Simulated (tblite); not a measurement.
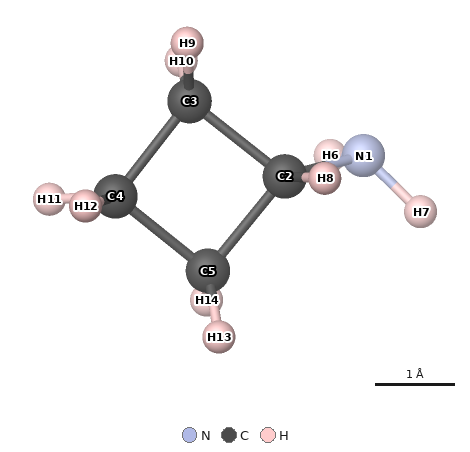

*The input geometry (ball-and-stick view, seen at a tilt; atoms are numbered from 1 in the order of the input).*

Molecular dynamics of C4H9N (part 1 of 2)

- system: C4H9N (cyclobutylamine), SMILES NC1CCC1
- method: GFN2-xTB Langevin dynamics, gas phase (tblite 0.8.0)

It belongs to a series of runs on one base structure; here: H on N replaced by cBu.

## Input file
```
{"job": {"kind": "md", "xc": "GFN2-xTB", "basis": "xTB", "temperature": 300, "steps": 2000, "every": 50}, "charge": 0, "multiplicity": 1}
N      1.865369     0.185434    -0.510247
C      0.605359     0.488276     0.119942
C     -0.600105     0.593038    -0.831333
C     -1.427903    -0.260902     0.140947
C     -0.148013    -0.612293     0.913443
H      1.793338    -0.669855    -1.052207
H      2.594227     0.058475     0.183334
H      0.742345     1.395311     0.713902
H     -0.967235     1.596699    -1.028803
H     -0.408558     0.095870    -1.780011
H     -1.963474    -1.099636    -0.299270
H     -2.124194     0.330728     0.731411
H     -0.185551    -0.491146     1.994341
H      0.223717    -1.610472     0.682385
```

The first line tells a small driver script what to run in tblite; the rest is the geometry in Å.

Run on 1 CPU thread, shared host.

Command:
```bash
OMP_NUM_THREADS=1 python <driver script> task.json out
```

## Log
```
t/fs     T/K      E/eV
    0.0   232.4   -436.68008
   25.0   170.0   -436.44542
   50.0   182.4   -436.44530
   75.0   156.7   -436.41051
  100.0   138.3   -436.42610
  125.0   166.3   -436.44637
  150.0   151.5   -436.44320
  175.0   180.3   -436.42626
  200.0   145.6   -436.24020
  225.0   261.1   -436.31236
  250.0   255.1   -436.24612
  275.0   243.7   -436.14274
  300.0   313.8   -436.34680
  325.0   253.8   -436.26415
  350.0   201.7   -436.21575
  375.0   294.0   -436.30724
  400.0   351.5   -436.36427
  425.0   244.0   -436.10107
  450.0   278.8   -436.15135
  475.0   226.8   -436.07905
  500.0   429.6   -436.29640
  525.0   290.1   -436.14045
  550.0   297.1   -436.20092
  575.0   283.1   -436.13816
  600.0   429.1   -436.27479
  625.0   264.4   -436.13389
  650.0   271.6   -436.01174
  675.0   301.7   -436.06681
  700.0   320.7   -436.08750
  725.0   377.9   -436.33301
  750.0   323.9   -436.19326
  775.0   367.1   -436.21383
  800.0   375.8   -436.28089
  825.0   360.3   -436.17258
  850.0   327.8   -436.17627
  875.0   236.8   -436.07723
  900.0   189.4   -436.13617
  925.0   204.0   -436.15719
  950.0   212.4   -436.23747
  975.0   297.3   -436.38005
 1000.0   241.1   -436.23756
```

## Trajectory as extended XYZ (Å, eV, eV/Å), 33 of the 41 frames kept, from step=0 to step=40
```
14
Properties=species:S:1:pos:R:3:forces:R:3 step=0 time_fs=0.0 energy=-436.68008 temperature=232.4
N     1.8654    0.1854   -0.5102   -0.0028  -0.0019   0.0039
C     0.6054    0.4883    0.1199   -0.0010  -0.0002  -0.0002
C    -0.6001    0.5930   -0.8313   -0.0016   0.0030   0.0002
C    -1.4279   -0.2609    0.1409    0.0040  -0.0020   0.0024
C    -0.1480   -0.6123    0.9134    0.0049   0.0007  -0.0021
H     1.7933   -0.6699   -1.0522   -0.0004   0.0017   0.0008
H     2.5942    0.0585    0.1833    0.0005  -0.0002  -0.0011
H     0.7423    1.3953    0.7139   -0.0001  -0.0013  -0.0011
H    -0.9672    1.5967   -1.0288   -0.0002   0.0058  -0.0011
H    -0.4086    0.0959   -1.7800    0.0023  -0.0031   0.0024
H    -1.9635   -1.0996   -0.2993   -0.0013   0.0005   0.0032
H    -2.1242    0.3307    0.7314   -0.0010  -0.0033  -0.0019
H    -0.1856   -0.4911    1.9943   -0.0010   0.0027  -0.0050
H     0.2237   -1.6105    0.6824   -0.0024  -0.0025  -0.0004
14
Properties=species:S:1:pos:R:3:forces:R:3 step=1 time_fs=25.0 energy=-436.44542 temperature=170.0
N     1.8115    0.2121   -0.5151    1.3127   0.4596   0.6917
C     0.5564    0.4934    0.1179    0.5072  -1.0316  -0.4931
C    -0.6555    0.5623   -0.8130   -0.0282   1.1578  -0.1819
C    -1.4311   -0.2154    0.2016   -2.4347  -1.7637   0.3193
C    -0.1488   -0.6615    0.8786   -0.0319   0.6238  -0.0143
H     1.7872   -0.5583   -1.1346   -0.5222  -0.8214  -0.9347
H     2.5491   -0.0696    0.1468   -0.4748   0.5279   0.0197
H     0.6937    1.4002    0.6757   -0.0763   0.3686   0.4931
H    -0.9990    1.5781   -0.9680   -0.1480   0.2026  -0.2589
H    -0.5667    0.0774   -1.7770    0.2793  -0.1542   0.0008
H    -2.1226   -1.0421   -0.2160    0.9995   1.0261   0.5879
H    -2.0616    0.3733    0.8959    0.3392  -0.0525  -0.5098
H    -0.1358   -0.6558    1.9510    0.0409   0.0980   0.5451
H     0.1966   -1.6112    0.5322    0.2373  -0.6409  -0.2649
14
Properties=species:S:1:pos:R:3:forces:R:3 step=2 time_fs=50.0 energy=-436.44530 temperature=182.4
N     1.7453    0.2818   -0.6086   -0.6822  -1.2644  -0.3412
C     0.4950    0.4892    0.1196    0.3274  -1.2819  -0.4401
C    -0.7755    0.5925   -0.7479    0.5542   1.0566  -0.2957
C    -1.5060   -0.2471    0.2647   -1.3538  -0.9338   0.3691
C    -0.1741   -0.7443    0.8293    0.2895   0.0240  -0.4141
H     1.7171   -0.6780   -1.0070   -0.2643   0.7876  -0.2534
H     2.5205    0.1753    0.0169    0.4620   0.4940   0.6680
H     0.6434    1.2845    0.8038   -0.0006   0.9105   0.5682
H    -1.1609    1.5779   -1.0688    0.1883  -0.3286   0.5645
H    -0.5711    0.0518   -1.6555   -0.1023  -0.3691  -0.4036
H    -2.1397   -1.0371   -0.1816    0.1022   0.3291   0.2811
H    -2.1251    0.2961    1.0216    0.6156  -0.2364  -0.6789
H    -0.1168   -0.8194    1.9043    0.1470   0.1477   0.3143
H     0.1672   -1.7190    0.4131   -0.2830   0.6646   0.0618
14
Properties=species:S:1:pos:R:3:forces:R:3 step=4 time_fs=100.0 energy=-436.42610 temperature=138.3
N     1.6852    0.3527   -0.7397   -1.0578  -0.9264  -0.6072
C     0.5334    0.4737    0.1235   -0.4664   0.7503  -0.2879
C    -0.8162    0.6569   -0.6333    0.7371  -0.8621  -0.9922
C    -1.5125   -0.3900    0.2559    2.6636   0.2828  -0.1176
C    -0.0854   -0.7627    0.7725   -0.0815  -0.2199   1.4915
H     1.6290   -0.5938   -1.1647    0.5696   0.9053   0.2944
H     2.5381    0.5252   -0.2510    0.5257  -0.2910   0.1958
H     0.7443    1.2873    0.8423   -0.2724  -0.2636  -0.2446
H    -1.1899    1.6398   -0.6740   -0.6051   1.1041   0.1542
H    -0.7144    0.3090   -1.6911   -0.0242   0.1528   0.7780
H    -1.9605   -1.1820   -0.2761   -0.8263  -0.6715  -0.3723
H    -2.0868    0.0211    1.0381   -0.8446   0.3433   0.5833
H     0.0486   -0.7991    1.8808   -0.2558  -0.0541  -0.6483
H     0.3197   -1.6848    0.3788   -0.0618  -0.2499  -0.2273
14
Properties=species:S:1:pos:R:3:forces:R:3 step=5 time_fs=125.0 energy=-436.44637 temperature=166.3
N     1.6467    0.2801   -0.7999    0.7084   0.2175   0.9431
C     0.5271    0.4522    0.0823    0.4915  -0.0239   1.1069
C    -0.8360    0.6561   -0.5681    0.8042   0.3806  -0.4736
C    -1.3989   -0.4229    0.3055   -0.8191   0.3462   1.9004
C    -0.0250   -0.8459    0.8203    0.0891   1.6494   0.2364
H     1.4746   -0.5554   -1.3216    0.1403  -0.5216  -0.5825
H     2.4740    0.1166   -0.1954   -0.4442   0.0923  -0.7120
H     0.7795    1.2978    0.7558   -0.1345  -0.5583  -0.0279
H    -1.1960    1.6754   -0.4834   -0.3382  -0.0831   0.0165
H    -0.7719    0.3770   -1.6036   -0.1949  -0.0308  -0.5713
H    -1.8970   -1.2248   -0.1724   -0.8876  -0.5223  -0.4461
H    -1.9970    0.0143    1.1365    0.0480  -0.4749  -0.5927
H     0.1027   -0.9271    1.9087   -0.0069   0.2181  -0.3509
H     0.2861   -1.7572    0.3743    0.5439  -0.6891  -0.4462
14
Properties=species:S:1:pos:R:3:forces:R:3 step=6 time_fs=150.0 energy=-436.44320 temperature=151.5
N     1.6554    0.2354   -0.8245   -1.1900   0.4202  -0.7491
C     0.5638    0.4100    0.1007   -0.4310   0.0799   0.2609
C    -0.8599    0.5934   -0.5214    0.9641   1.4638  -0.3958
C    -1.4126   -0.5155    0.3088   -1.1965  -1.0526   0.6572
C    -0.0194   -0.8601    0.8293    0.2450   0.5544  -0.7915
H     1.4051   -0.4422   -1.5313    0.0642  -0.1683  -0.1196
H     2.5057   -0.0352   -0.3984    0.7507  -0.2812   0.6149
H     0.8660    1.2678    0.7307   -0.2780  -0.5676   0.1549
H    -1.3322    1.5858   -0.3412    0.4181  -0.6436  -0.3059
H    -0.7820    0.3905   -1.5729   -0.3198   0.0519  -0.5589
H    -1.8780   -1.3902   -0.2247    0.1530   0.9823   0.4039
H    -2.1213   -0.1148    1.0571    0.3059  -0.5081  -0.1941
H     0.1449   -0.8700    1.8818    0.0339  -0.2916   0.6628
H     0.2840   -1.7752    0.3252    0.4804  -0.0397   0.3604
14
Properties=species:S:1:pos:R:3:forces:R:3 step=8 time_fs=200.0 energy=-436.24020 temperature=145.6
N     1.6194    0.0100   -0.9487   -0.9995  -1.1352   0.8390
C     0.6263    0.3178    0.1126   -0.5083  -1.0457  -0.7007
C    -0.7927    0.5316   -0.4829    0.2688   0.6996   1.0261
C    -1.3598   -0.6140    0.3485   -0.6507  -0.1344   0.0826
C     0.0045   -0.8841    0.9758    0.4381   0.8703   0.1919
H     1.5205   -0.9890   -1.1751   -0.5828   0.3783  -0.4115
H     2.5642   -0.0274   -0.6193    0.6726   0.7518   0.6233
H     0.9165    1.2130    0.6256    0.5148   0.1378   0.5552
H    -1.1442    1.5307   -0.2576   -0.3300   0.1493   0.2125
H    -0.8518    0.4274   -1.5333   -0.0011  -0.3911  -1.0116
H    -1.6871   -1.3928   -0.3091   -0.1809  -0.7178  -0.3472
H    -2.2092   -0.4698    1.0556    0.7502   0.4554  -0.4157
H    -0.0559   -0.8019    2.0907    0.6359   0.0544  -0.9687
H     0.4471   -1.8272    0.6586   -0.0273  -0.0726   0.3247
14
Properties=species:S:1:pos:R:3:forces:R:3 step=9 time_fs=225.0 energy=-436.31236 temperature=261.1
N     1.5760   -0.1280   -0.9380    0.9326   0.0412  -0.9604
C     0.6274    0.1887    0.0585   -0.5612   0.9240   0.3052
C    -0.8158    0.4668   -0.5348    1.2736   0.0762  -0.7469
C    -1.3331   -0.6873    0.3157   -2.3570  -0.0356   0.0247
C     0.0233   -0.9406    0.8831    0.1556   0.4548   1.6778
H     1.4588   -1.0546   -1.3486    0.0562   0.3605   0.3189
H     2.5542    0.0684   -0.7264   -0.4933  -0.2754   0.1086
H     1.0120    0.9812    0.7472   -0.1637  -0.2472  -0.8241
H    -1.2332    1.4203   -0.2912   -0.1529   0.5747   0.2603
H    -0.7818    0.4175   -1.6592   -0.3051  -0.4432   1.1008
H    -1.7240   -1.5296   -0.2448   -0.1110  -0.1165  -0.2623
H    -2.1681   -0.4153    1.0571    1.2402  -0.1752  -0.8909
H     0.0611   -0.6575    1.9450    0.1441  -0.5364  -0.0715
H     0.4160   -1.9205    0.7280    0.3419  -0.6020  -0.0401
14
Properties=species:S:1:pos:R:3:forces:R:3 step=10 time_fs=250.0 energy=-436.24612 temperature=255.1
N     1.5660   -0.2675   -1.0428   -1.1298   0.4386   0.0932
C     0.6236    0.1159   -0.0135   -0.1918   0.1009   1.1283
C    -0.8210    0.3750   -0.4676    0.7941   0.3852  -2.4355
C    -1.3913   -0.7805    0.3399    0.4051   0.2571   0.5199
C     0.0796   -1.0246    0.9011   -1.5096  -0.5551  -1.4403
H     1.2094   -1.1181   -1.4669    0.2827  -0.0403  -0.1335
H     2.3926   -0.4411   -0.5231    1.1408  -0.4998  -0.0402
H     1.1047    0.9268    0.6084   -0.5193  -0.5456  -0.6804
H    -1.2047    1.3517   -0.2244   -0.1373   0.2412   0.1753
H    -0.7996    0.3120   -1.6106   -0.5534  -0.1619   1.3206
H    -1.8790   -1.5902   -0.2092    0.6723  -0.0842  -0.1827
H    -2.2007   -0.4433    1.0048    0.6696  -0.0284   0.3800
H     0.2637   -0.8283    1.9105   -0.1859   0.3060   1.5833
H     0.3953   -2.0535    0.7115    0.2627   0.1862  -0.2879
14
Properties=species:S:1:pos:R:3:forces:R:3 step=11 time_fs=275.0 energy=-436.14274 temperature=243.7
N     1.4970   -0.3597   -1.1084    0.0623   0.9972   0.2748
C     0.5847    0.0298   -0.0703    0.8827  -1.2088   0.6623
C    -0.8397    0.3266   -0.5051   -0.0710  -0.6995   0.6379
C    -1.3539   -0.8388    0.4039    0.8406   0.5277  -1.1540
C     0.0923   -1.1313    0.9243   -0.4306  -1.0318  -1.2112
H     1.0553   -0.8787   -1.8521    0.4116  -0.4143   0.3265
H     2.3828   -0.6636   -0.7148   -0.4130  -0.3752  -0.5548
H     1.0416    0.8598    0.4974   -0.0835  -0.2468  -0.1655
H    -1.0435    1.3513   -0.2527   -0.7330   0.2410   0.4109
H    -1.1318    0.1950   -1.5324    0.3824  -0.1492  -0.4928
H    -1.8710   -1.5934   -0.1946    0.6378  -0.3340   0.0017
H    -2.0907   -0.5297    1.0681   -0.9274   0.6397   1.7179
H     0.3101   -1.0371    2.0057   -0.3538   0.2790  -0.7270
H     0.4036   -2.2114    0.6318   -0.2053   1.7752   0.2733
14
Properties=species:S:1:pos:R:3:forces:R:3 step=12 time_fs=300.0 energy=-436.34680 temperature=313.8
N     1.4594   -0.3697   -1.1733    0.5672  -0.1724   0.6967
C     0.6314   -0.0575   -0.0274   -1.4609  -1.0021  -0.8238
C    -0.8222    0.2295   -0.5277    0.2271   0.5418   1.3294
C    -1.3891   -0.8473    0.4366   -1.3050   2.4894   0.4454
C    -0.0069   -1.1874    0.8637    1.4752  -0.2104   0.9984
H     0.9779   -1.0061   -1.8070    0.3191  -0.0152   0.2927
H     2.3648   -0.7533   -0.8677   -0.5425   0.0590  -0.3659
H     1.1075    0.6949    0.5731    0.1388   0.4806   0.0562
H    -1.1235    1.2807   -0.3903   -0.1815  -0.5542  -0.0712
H    -0.9797   -0.0898   -1.5181    0.0531   0.0342  -1.2961
H    -2.1123   -1.5301    0.0252    0.3156  -0.5970  -0.3110
H    -1.9329   -0.3215    1.2452    0.1095  -0.3222  -0.0996
H     0.1539   -1.0177    1.9561    0.0552  -0.2594  -0.7644
H     0.3182   -2.1808    0.6111    0.2291  -0.4720  -0.0868
14
Properties=species:S:1:pos:R:3:forces:R:3 step=14 time_fs=350.0 energy=-436.21575 temperature=201.7
N     1.5918   -0.5820   -1.1079    1.0683   1.0934   0.7265
C     0.6398   -0.1786   -0.0714   -1.1245   0.1285  -0.2703
C    -0.8420    0.1384   -0.5798   -0.1705  -0.0745   1.4166
C    -1.3917   -0.8044    0.5578    0.2493   1.1540  -0.0136
C     0.0386   -1.3245    0.7991   -0.5597  -0.1152  -2.2630
H     1.5608   -1.5442   -1.3790   -0.9253  -0.6144  -0.1151
H     2.5792   -0.5284   -0.7961   -0.7575   0.5583   0.0738
H     0.9729    0.6961    0.5477    0.1847  -0.8736  -0.6988
H    -1.2563    1.1741   -0.4369    0.8203  -0.8359  -0.4995
H    -1.0480   -0.2439   -1.5715    0.0880   0.1016  -0.0371
H    -2.2458   -1.4373    0.2931    0.6558  -0.3046  -0.0558
H    -1.7204   -0.2246    1.4270    0.0218   0.1063  -0.1604
H     0.4330   -1.3642    1.7699    0.1667  -0.4152   1.2424
H     0.1378   -2.2546    0.2120    0.2825   0.0912   0.6542
14
Properties=species:S:1:pos:R:3:forces:R:3 step=15 time_fs=375.0 energy=-436.30724 temperature=294.0
N     1.6238   -0.6007   -1.1054    0.7171  -0.7731  -1.1044
C     0.6577   -0.2605   -0.1301   -1.1353  -0.9361   0.5905
C    -0.7706    0.0702   -0.6391   -0.4349  -1.4060   0.6970
C    -1.3408   -0.7507    0.5498   -0.3792  -1.0484  -0.7556
C     0.0209   -1.4336    0.8235    0.6386   0.6936  -1.4065
H     1.4991   -1.5049   -1.6226   -0.3266   1.1120   0.8423
H     2.5717   -0.6147   -0.7441   -0.1105   0.0489   0.1190
H     0.9861    0.6152    0.4413    0.3014  -0.4502   0.1143
H    -1.1299    1.0816   -0.6320    0.2996   0.5165  -0.2184
H    -1.0178   -0.4158   -1.5898    0.2261   0.1964   0.1777
H    -2.2452   -1.3632    0.3044    0.9138   0.0488   0.1103
H    -1.6251   -0.1703    1.3878   -0.1800   0.8723   0.7212
H     0.4361   -1.4135    1.8447   -0.5001  -0.1863  -0.4416
H     0.1176   -2.4667    0.3605   -0.0298   1.3114   0.5540
14
Properties=species:S:1:pos:R:3:forces:R:3 step=16 time_fs=400.0 energy=-436.36427 temperature=351.5
N     1.7027   -0.5910   -1.0952   -0.0726   1.2900   1.1541
C     0.7052   -0.2916   -0.1034    0.4630   0.6899   0.4472
C    -0.6689   -0.0296   -0.6593   -1.3057  -1.1816  -0.2228
C    -1.2961   -0.7536    0.5664    0.2188   0.0681  -0.3700
C     0.0651   -1.3712    0.8004    1.3378  -0.3425   1.0092
H     1.2967   -1.1533   -1.7870   -0.2214  -1.1464  -1.0375
H     2.4718   -1.0030   -0.6175    0.7561  -0.5609  -0.0903
H     1.0987    0.5550    0.5251   -0.3655  -0.5715  -0.4699
H    -1.0044    0.9534   -0.7759   -0.2440   1.5593  -0.2837
H    -0.8429   -0.5699   -1.6235    0.1208   0.2723   0.7737
H    -2.0199   -1.5176    0.3974   -0.7927  -0.3637  -0.4738
H    -1.7062   -0.1149    1.3406    0.3611   0.3190   0.0341
H     0.5009   -1.4187    1.8314   -0.5479  -0.1532  -0.7282
H     0.0798   -2.3585    0.3235    0.2922   0.1210   0.2577
14
Properties=species:S:1:pos:R:3:forces:R:3 step=18 time_fs=450.0 energy=-436.15135 temperature=278.8
N     1.8703   -0.7089   -0.9838   -1.5407   1.4382   0.3808
C     0.8068   -0.2142   -0.0565    1.3618   1.1068  -0.7394
C    -0.5907    0.1046   -0.6096    0.1893   0.2374  -1.6924
C    -1.2278   -0.6166    0.5861    0.2750  -2.3847  -0.7703
C     0.2185   -1.2539    0.8496   -1.8441   0.1191   0.9572
H     1.6425   -1.6234   -1.3098   -0.3053  -0.6314  -0.3076
H     2.7099   -0.7739   -0.4629    0.9406  -0.0439   0.4685
H     1.1952    0.7015    0.4260    0.1404  -0.5185   0.0785
H    -0.8356    1.1666   -0.9244    0.2408  -1.1505   0.8210
H    -0.6791   -0.5086   -1.5491   -0.3534   0.4947   0.7806
H    -1.9433   -1.4230    0.2288    0.4749   0.9478   0.5375
H    -1.7041   -0.1023    1.4283    0.5751   0.1702  -0.4858
H     0.4604   -1.3569    1.9038    0.3730   0.4121   0.0923
H     0.3933   -2.2320    0.4105   -0.5275  -0.1974  -0.1211
14
Properties=species:S:1:pos:R:3:forces:R:3 step=19 time_fs=475.0 energy=-436.07905 temperature=226.8
N     1.9042   -0.7242   -0.9186    0.9377  -1.1677  -1.0680
C     0.8940   -0.2504   -0.0223   -0.3363  -0.6509   0.0461
C    -0.4855    0.1050   -0.6216    0.6999   1.2763   0.5533
C    -1.1975   -0.5739    0.5252    2.1670  -2.0428  -0.6317
C     0.1877   -1.2121    0.9785   -0.8516   0.3304   0.6924
H     1.7646   -1.6692   -1.3707   -0.3874   1.3682   0.8880
H     2.8930   -0.7396   -0.6156   -1.0313   0.2919   0.2987
H     1.2004    0.6546    0.4612    0.8901   0.2825   0.4308
H    -0.6206    1.1885   -0.6103   -0.1574   0.1271   0.0301
H    -0.6292   -0.1523   -1.6159   -0.4008  -1.1739  -1.6246
H    -1.9728   -1.2787    0.3769   -0.6819  -0.7404  -0.6424
H    -1.5573    0.1575    1.1472   -0.6263   1.4779   1.9095
H     0.3482   -1.0800    2.0821    0.2668  -0.1163  -0.9984
H     0.3687   -2.2781    0.7156   -0.4886   0.7377   0.1162
14
Properties=species:S:1:pos:R:3:forces:R:3 step=20 time_fs=500.0 energy=-436.29640 temperature=429.6
N     1.8075   -0.7908   -0.9195    0.7720   0.8820   0.4265
C     0.9480   -0.2138    0.0639   -1.2089  -0.8576   0.3016
C    -0.3902    0.1586   -0.5617   -0.5719  -0.4145  -1.2808
C    -1.1819   -0.5157    0.5443    1.5571  -0.5234   0.3749
C     0.1407   -1.1099    1.1086    0.1334   1.7942   0.1962
H     1.3958   -1.5570   -1.3663   -1.3528  -1.1015  -0.9814
H     2.6440   -1.2146   -0.5820    0.9790   0.2462   0.8170
H     1.3710    0.6244    0.5617    0.8511   0.5464   0.3080
H    -0.6220    1.1700   -0.8582    0.0974   0.5251   0.5406
H    -0.4817   -0.3831   -1.5024   -0.1155  -0.2799  -0.1484
H    -1.8244   -1.3218    0.3071   -0.9977  -0.3841  -0.6379
H    -1.6416    0.1573    1.2155   -0.5473   0.6753   0.6561
H     0.3051   -0.8362    2.1645    0.1809  -0.2680  -0.4302
H     0.2177   -2.1584    0.9740    0.2233  -0.8403  -0.1420
```

Time and hardware: the tblite run behind this (14 atoms in its input) took 12 s on one thread of Arm Neoverse N1, with a peak memory of 0.18 GiB. The machine was shared with other jobs.
